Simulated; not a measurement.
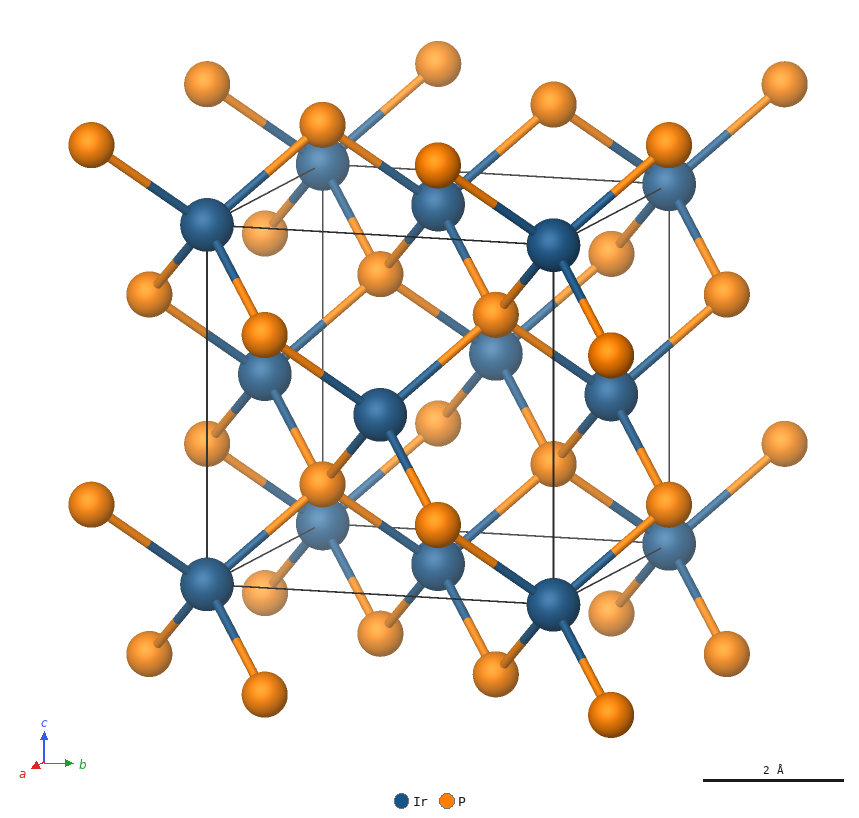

Shown here is a ball-and-stick view of the crystal, taken slightly off an axis. The parallelepiped is the conventional unit cell. Bonds that leave the box are completed with the atoms at their other ends.

PIr, zinc blende (sphalerite type), space group F-43m (No. 216), a = 5.252 Å, b = 5.252 Å, c = 5.252 Å, α = 90.00°, β = 90.00°, γ = 90.00°. Origin of the cell: a structure type filled with these elements by a generator (whether the compound takes this form wasn't checked). Earlier steps of the study, as a rule a relaxation of our own, may have changed the cell and positions, so they can lie some per cent off the listed ones. The program was used for an electronic-structure calculation on it.

This one geometry was computed with an electronic-structure code (DFT, plane waves, PAW) at five levels of theory: r2SCAN, LDA, PBE with spin-orbit coupling, PBEsol and PBE.

### Which level gives the highest pressure at this volume, and what does that say about its equilibrium volume?

Highest: PBE with spin-orbit coupling (0.3 GPa) and PBE (-0.1 GPa), which points to the largest equilibrium volume. Lowest, with the smallest volume: LDA (-8.2 GPa). Levels within 0.5 GPa of each other can't be told apart.

### How does the band gap change with the level of theory?

All levels give a metal.

### Collect the results in a table.

| level | cutoff (eV) | k-mesh of the run's cell | gap (eV) | pressure (GPa) |
| --- | --- | --- | --- | --- |
| r2SCAN | 500 | 12×12×12 | metal | -3.6 |
| LDA | 420 | 12×12×12 | metal | -8.2 |
| PBE with spin-orbit coupling | 420 | 12×12×12 | metal | 0.3 |
| PBEsol | 420 | 12×12×12 | metal | -5.3 |
| PBE | 420 | 12×12×12 | metal | -0.1 |

Gaps are taken on the k-mesh, the band path or extra points of each run.

Wall-clock times with 2 atoms in the input: LDA single point, 2.1 s; PBEsol single point, 2.1 s; r2SCAN single point, 4.5 s; PBE single point with spin-orbit coupling, 11 s; PBE single point, 16 s. They ran on 2 threads of Arm Neoverse V2. Launch command: `dft run input.yaml --threads 2 --pin off --max-ram 2662MiB --backend cpu --events-out ev --progress --plain --runs-dir out`. This isn't a like-for-like benchmark. The hosts were shared, and the program was a development build.
